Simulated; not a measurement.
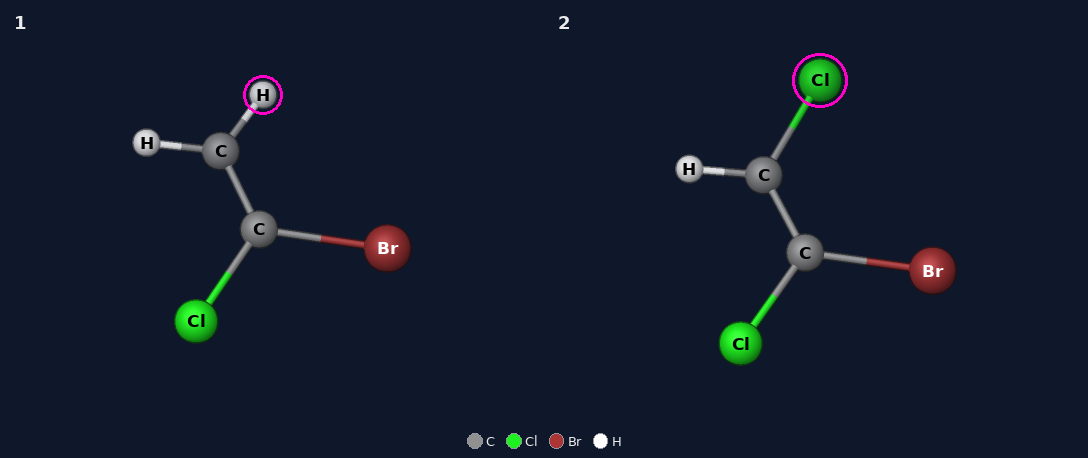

2 molecules with one skeleton, seen from the same side and at one scale; the atom that differs is circled. Each species is neutral and a spin singlet. Computed geometries: PBE0-D4/def2-TZVP optimisations, one conformation each. Properties computed with an electronic-structure code.

One atom differs, called X below: H in panel 1, Cl in panel 2. Their formulas are C2H2BrCl (`C=C(Cl)Br`), C2HBrCl2 (`Cl/C=C(/Cl)Br`).

Question: In which is the angle X–C–H larger (PBE0-D4/def2-TZVP)?

Answer: In panel 1 (X = H).

Question: In which is the dipole moment larger (ωB97M-V/def2-TZVPP)?

Answer: In panel 1 (X = H).

Give the values. With PBE0-D4/def2-TZVP: length of X–C (Å), angle X–C–H (°). With ωB97M-V/def2-TZVPP: dipole moment (D), HOMO energy (Kohn–Sham orbital) (eV), HOMO–LUMO gap (eV).

```csv
quantity,1 (H),2 (Cl),2 − 1
length of X–C (Å),1.081,1.701,+0.620
angle X–C–H (°),119.2,115.2,−4.0
dipole moment (D),1.27,0.78,−0.49
HOMO energy (Kohn–Sham orbital) (eV),−9.68,−9.41,+0.27
HOMO–LUMO gap (eV),11.15,10.66,−0.49
```

Wall-clock times with 6 atoms in the input: wB97M-V/def2-TZVPP single point (2 runs), 5.5 to 6 s each; PBE0-D4/def2-TZVP relaxation (2 runs), 13 to 16 s each. They ran on 2 to 4 threads (processor not recorded). Each time covers all that its run computed. The program was a development build.
